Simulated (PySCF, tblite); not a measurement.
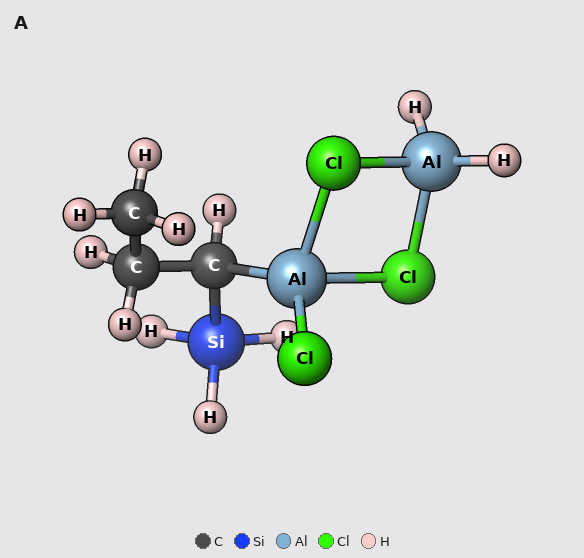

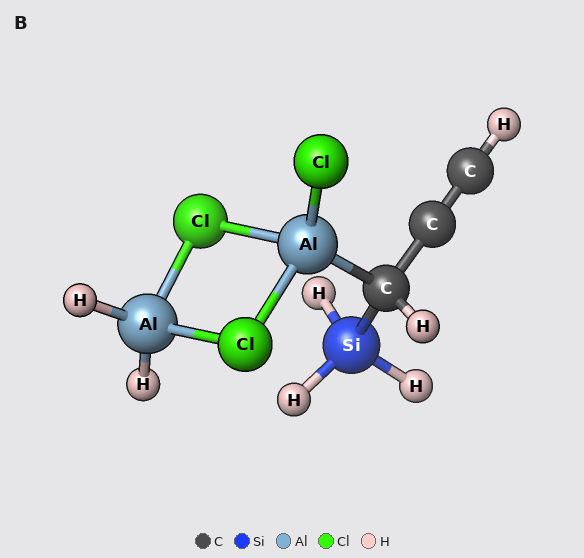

Two related species, optimised with GFN2-xTB; properties computed with PySCF 2.14.0. Both: charge 0, singlet.

Question. Identify both.

Answer. A is C3H11Al2Cl3Si, B is C3H7Al2Cl3Si.

Compare them. With PBE0/pcSseg-1: dipole moment (D), HOMO–LUMO gap (eV), HOMO energy (Kohn–Sham orbital) (eV), shielding of Si (ppm), Hirshfeld charge of Si (e), IAO charge of Si (e). With GFN2-xTB: mean Si–C length (Å), mean Si–H length (Å).

```
                            quantity      A      B
                   dipole moment (D)   1.77   1.07
                  HOMO–LUMO gap (eV)   7.51   6.69
HOMO energy (Kohn–Sham orbital) (eV)  −8.03  −7.34
               shielding of Si (ppm)  420.6  415.0
          Hirshfeld charge of Si (e)   0.29   0.31
                IAO charge of Si (e)   0.59   0.62
                mean Si–C length (Å)  1.908  1.919
                mean Si–H length (Å)  1.467  1.469
```

Each is one conformer, and GFN2-xTB frequency runs at these geometries show minima.

The geometry is semi-empirical. Around Al, Si such bond lengths and angles can be off by a tenth of an ångström or more and by several degrees, and values that hang on the shape move with them.

Wall-clock times with 16 to 20 atoms in the input: PBE0/pcSseg-1 NMR shielding in PySCF (2 runs), 94 s to 1.9 min each. They ran on one thread of Arm Neoverse N1. Each time covers all that its run computed. The hosts were shared with other jobs, which can slow a run.
